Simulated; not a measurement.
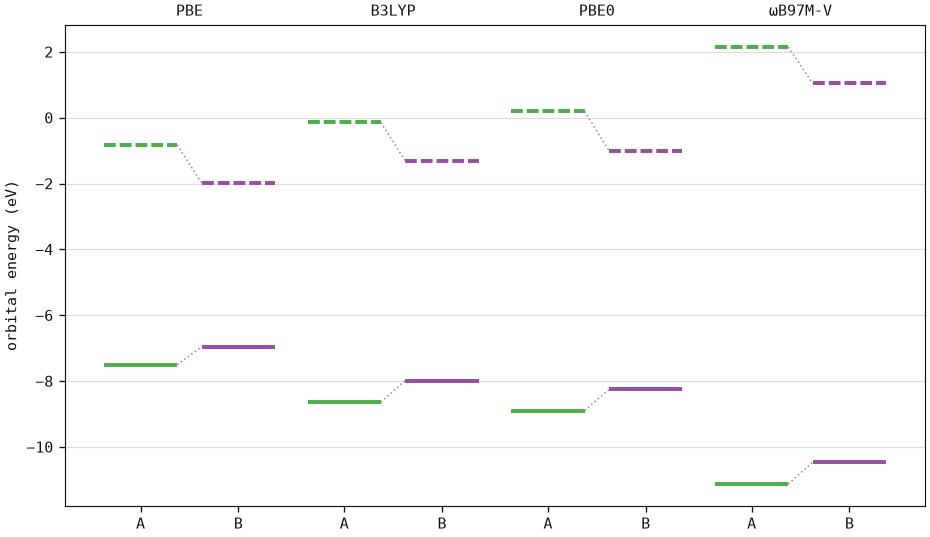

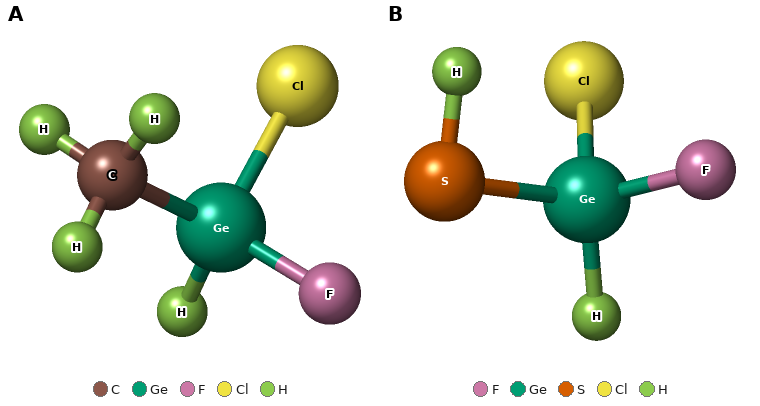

One change: A, CH₄ClFGe (SMILES [CH3][Ge@H]([F])[Cl]), becomes B, GeH₂SClF (SMILES [F][Ge@@H]([SH])[Cl]). CH₃ on Ge is replaced by SH. HOMO (solid) and LUMO (dashed) computed in def2-TZVPP at PBE0-D4/def2-TZVP geometries, both minima by their frequencies, gas phase. Empty levels above zero depend strongly on the basis.

> What does the change do to HOMO and LUMO?

PBE: the HOMO rises by 0.55 eV, the LUMO falls by 1.16 eV, and the separation goes from 6.68 to 4.97 eV. B3LYP: the HOMO rises by 0.66 eV, the LUMO falls by 1.17 eV, and the separation goes from 8.50 to 6.67 eV. PBE0: the HOMO rises by 0.64 eV, the LUMO falls by 1.19 eV, and the separation goes from 9.09 to 7.25 eV. ωB97M-V: the HOMO rises by 0.66 eV, the LUMO falls by 1.11 eV, and the separation goes from 13.27 to 11.50 eV.

> Do the functionals agree on the effect?

They agree on the direction for both levels; the HOMO shift lies between 0.55 and 0.66 eV and the LUMO shift between −1.19 and −1.11 eV, while the separations themselves differ by up to 6.6 eV between functionals.
